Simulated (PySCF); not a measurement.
C₃H₃N, SMILES `[C-]#[N+]C=C`.

Level of theory: PBE0/def2-SVP (PySCF), at a geometry from GFN2-xTB. No frequency check shows the geometry to be a minimum.

Cartesian coordinates (Å):

```
C1      -1.8942   -0.2683    0.0000
N2      -0.7796    0.0790    0.0000
C3       0.5103    0.4952    0.0000
C4       1.5335   -0.3472    0.0000
H5       0.6287    1.5718    0.0000
H6       2.5470    0.0112    0.0000
H7       1.3841   -1.4138    0.0000
```

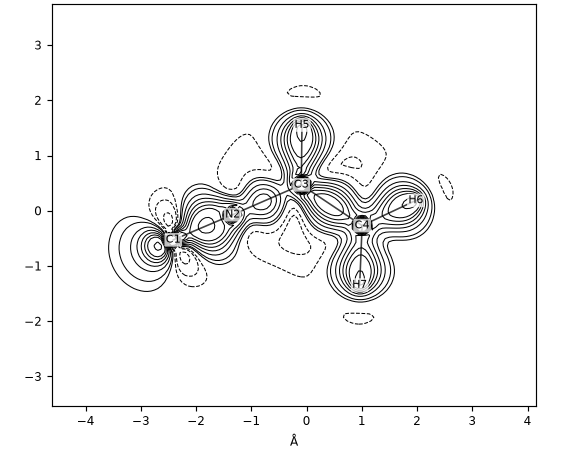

Deformation density (molecule less spherical, spin-averaged free atoms) in the molecular plane; contours at ±0.05 to ±0.8 e/Å³; solid lines: gain, dashed lines: loss.

> Describe the bonding that the map shows.

C3–H5: +0.75 e/Å³ at the bond critical point (bond length 1.08 Å, Mayer order 1.0). C4–H6: +0.73 e/Å³ at the bond critical point (bond length 1.07 Å, Mayer order 1.0). C4–H7: +0.73 e/Å³ at the bond critical point (bond length 1.08 Å, Mayer order 1.0). C3–C4: +0.71 e/Å³ at the bond critical point (bond length 1.32 Å, Mayer order 1.9). C1–N2: +0.68 e/Å³ at the bond critical point (bond length 1.17 Å, Mayer order 2.4). N2–C3: +0.24 e/Å³ at the bond critical point (bond length 1.35 Å, Mayer order 1.0). In all, 1.7 electrons gather in the regions of gain relative to the promolecule.

Timing: the PySCF run behind this (7 atoms in its input) took 3 s on one thread of AMD EPYC 9R45 (Zen 5). The host was shared with other jobs, which can slow a run.
